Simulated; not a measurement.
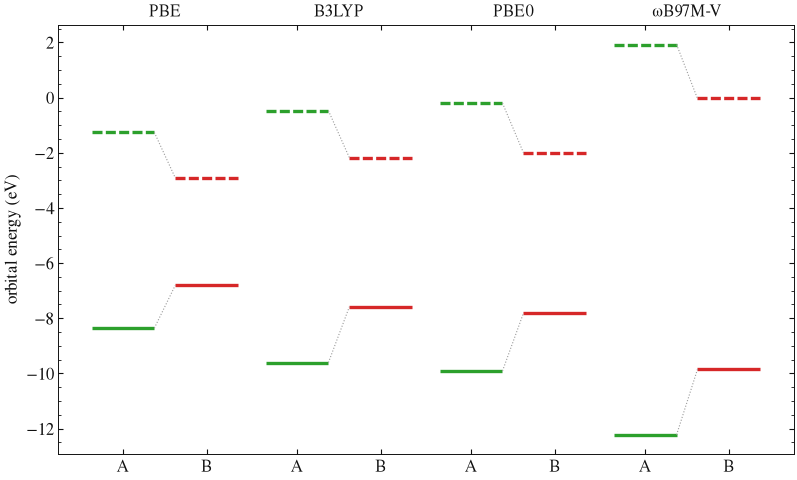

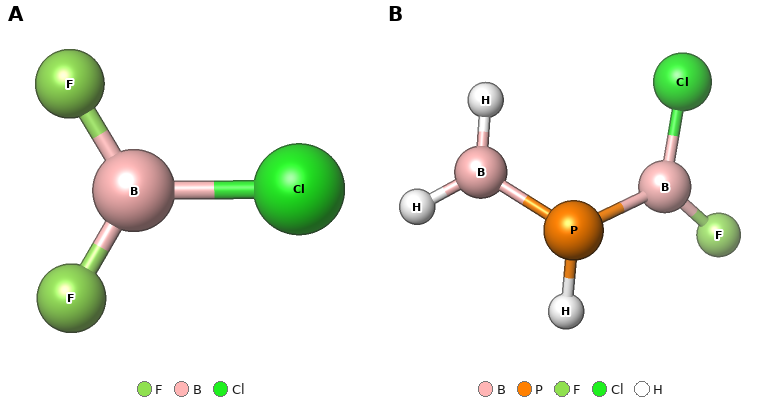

One change: A, BClF₂ (SMILES FB(F)Cl), becomes B, B₂PH₃ClF (SMILES BPB(F)Cl). F on B is replaced by BPH₃ (bound through P). HOMO (solid) and LUMO (dashed) computed in def2-TZVPP at PBE0-D4/def2-TZVP geometries, both minima by their frequencies, gas phase. Empty levels above zero depend strongly on the basis.

Q: What does the change do to HOMO and LUMO?

A: PBE: the HOMO rises by 1.55 eV, the LUMO falls by 1.65 eV, and the separation goes from 7.09 to 3.90 eV. B3LYP: the HOMO rises by 2.02 eV, the LUMO falls by 1.70 eV, and the separation goes from 9.13 to 5.41 eV. PBE0: the HOMO rises by 2.09 eV, the LUMO falls by 1.79 eV, and the separation goes from 9.71 to 5.82 eV. ωB97M-V: the HOMO rises by 2.37 eV, the LUMO falls by 1.96 eV, and the separation goes from 14.14 to 9.82 eV.

Q: Do the functionals agree on the effect?

A: They agree on the direction for both levels; the HOMO shift lies between 1.55 and 2.37 eV and the LUMO shift between −1.96 and −1.65 eV, while the separations themselves differ by up to 7.1 eV between functionals.

Known limits of this run: one conformer of each flexible molecule.
